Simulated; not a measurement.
```
CELL_PARAMETERS angstrom
3.48668 0.00000 0.00000
-1.74334 3.01955 0.00000
0.00000 0.00000 17.64681
ATOMIC_POSITIONS crystal
Ni 0.00000 0.00000 0.28750
S 0.33333 0.66667 0.35039
S 0.33333 0.66667 0.22667
H 0.00000 0.00000 0.45157
```

Spin-polarised.

Theory: DFT PBE+D3(BJ), scalar-relativistic, plane waves, PAW.

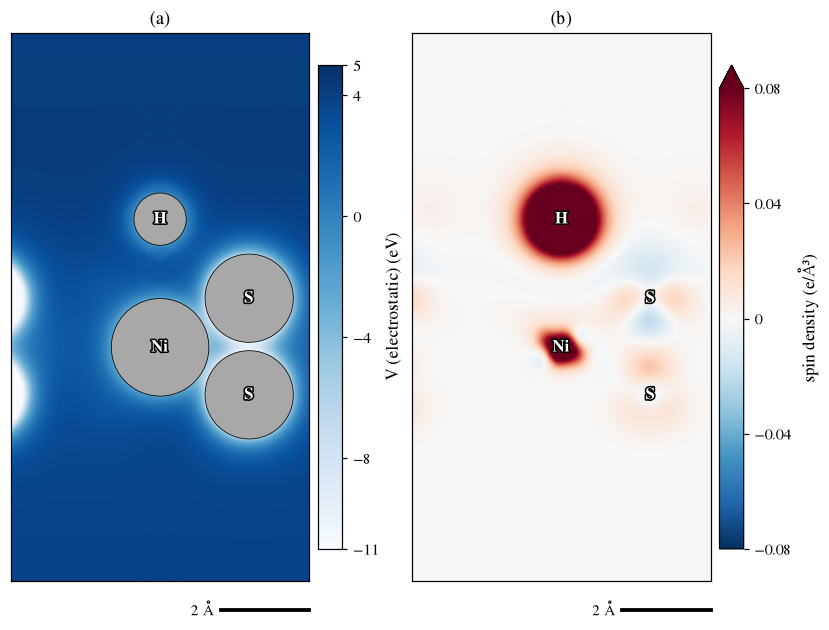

NiHS2 (slab). (a) electrostatic potential (local pseudopotential plus Hartree) felt by an electron; (b) spin density (up minus down) on the (110) plane of the calculation cell, a cut from vacuum to vacuum. Grey discs cover the atomic cores in the potential map.

Core electrons are frozen (PAW), and the valence fields are smoothed inside the atomic spheres.

### Interpret the plot.

Atoms in the plane: Ni, S and H. The spin density sits on H: +0.7 μB in one cell of 4 atoms, with smaller moments on Ni (up to +0.05 μB): a single local moment. The cell of the calculation (4 atoms) carries 0.9 μB of net spin moment. Outside the cores the potential energy rises away from the atoms and is highest in the vacuum; its zero is arbitrary.

### Does the calculation make it a metal, or give it a gap?

It is gapless in this calculation (a metal or semimetal).

The PBE+D3(BJ) relaxation behind this (4 atoms in its input) needed 70 s of wall time on one thread of AMD EPYC 7R43 (Zen 3), with a peak memory of 0.49 GiB. The command was `dft run input.yaml --threads 1 --pin off --max-ram 3072MiB --backend cpu --events-out ev --progress --plain --runs-dir out`. The host was shared, so the time is rough. The program was a development build.
